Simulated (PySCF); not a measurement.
**C4H8O2: density, localisation and related maps**

The calculation's input:

```
{"job": {"xc": "WP04", "basis": "pcSseg-1", "solvent": "chloroform", "kind": "nmr", "pop": true}, "charge": 0, "multiplicity": 1}
C     -2.247665    -0.388908    -0.318338
C     -1.109991     0.589507    -0.109141
C      0.243279    -0.071439    -0.120796
O      0.447232    -1.246033    -0.281359
O      1.222979     0.822035     0.072455
C      2.539623     0.302391     0.077337
H     -2.255547    -1.158121     0.467243
H     -2.146249    -0.911552    -1.280298
H     -3.217173     0.129265    -0.305925
H     -1.095734     1.376405    -0.882015
H     -1.201808     1.131568     0.846961
H      2.662503    -0.453057     0.868210
H      2.780011    -0.169768    -0.887411
H      3.207555     1.153002     0.258656
```

Command:

```sh
OMP_NUM_THREADS=1 python ens_run.py task.json out
```

Geometry: PBE0-D3(BJ)/def2-SVP.

These are results of PySCF 2.14.0, WP04/pcSseg-1, SCF density, in a chloroform solvent model, non-relativistic, not measurements.

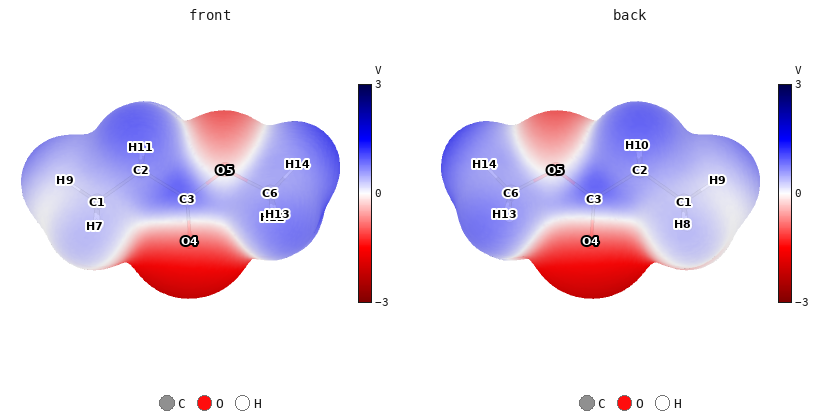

Figure 1. The electrostatic potential painted on the density surface at 0.002 e/bohr³, seen from the front and from behind; the colour scale runs from red (negative) to blue (positive).

**Where is the surface potential most negative and most positive?**

The most negative region (about −2.0 V, or −46 kcal/mol for a unit charge) lies over O4, the most positive (about +1.0 V, or +23 kcal/mol for a unit charge) over C6 and H14. O4 is a likely acceptor of a hydrogen bond.

**What dipole moment does the calculation give?**

Its dipole moment is 2.15 D.

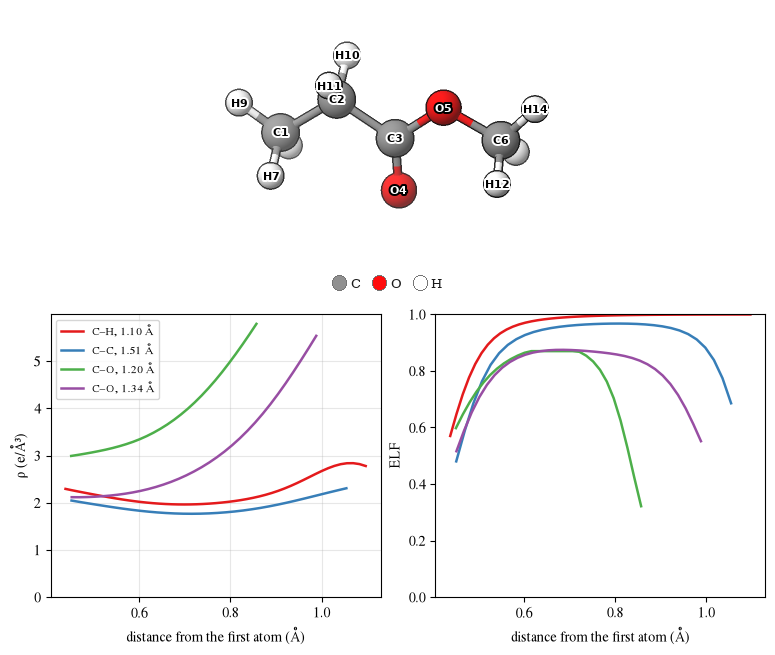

Figure 2. Total electron density and electron localisation function along straight lines between neighbouring atoms. The curves leave out the atomic cores. The structure is drawn too.

**What can be read from the curves?**

C–H (1.10 Å): ρ is about 2.1 e/Å³ halfway; the ELF climbs to about 1 towards the hydrogen, as it does in any bond to H: an ordinary covalent bond to hydrogen.
C–C (1.51 Å): ρ is about 1.8 e/Å³ halfway; the ELF peaks at about 0.95 between the atoms: a covalent bond.
C–O (1.20 Å): ρ is about 3.3 e/Å³ halfway; the ELF peaks at about 0.85 between the atoms; a short, multiple covalent bond.
C–O (1.34 Å): the density is about 2.4 e/Å³ at the midpoint, with its minimum of 2.1 e/Å³ about 0.5 Å from C; the ELF peaks at about 0.85 between the atoms; a shared but strongly polarised pair.

Cost: the WP04/pcSseg-1 NMR shielding run behind this (14 atoms in its input) took 16 s of wall time on one thread of Arm Neoverse V2, with a peak memory of 0.82 GiB. The host was shared, so the time is rough.
